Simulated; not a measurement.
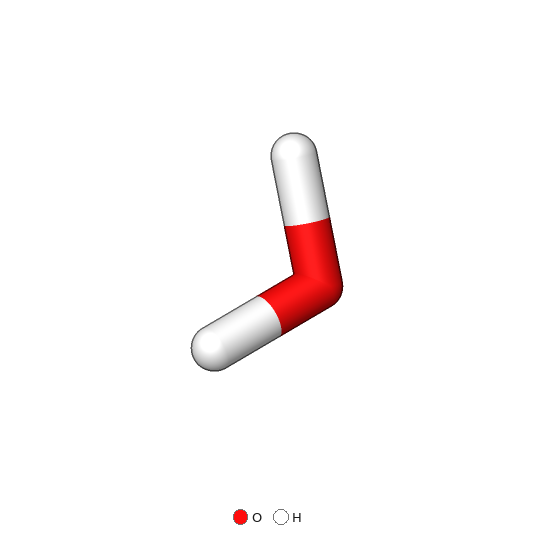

Computed geometry: PBE0-D4/def2-TZVP optimisation. No frequency run is at hand to confirm it as a minimum. Method: RHF-CCSD(T), frozen core/def2-TZVPPD.

Q: Give the T1 diagnostic at this level.

A: 0.010.

Cost: the CCSD(T)/def2-TZVPPD run behind this (3 atoms in its input) took 3.2 s (wall time) on one NVIDIA H100 GPU, with 2 threads (processor not recorded). The GPU was shared, and the program was a development build.
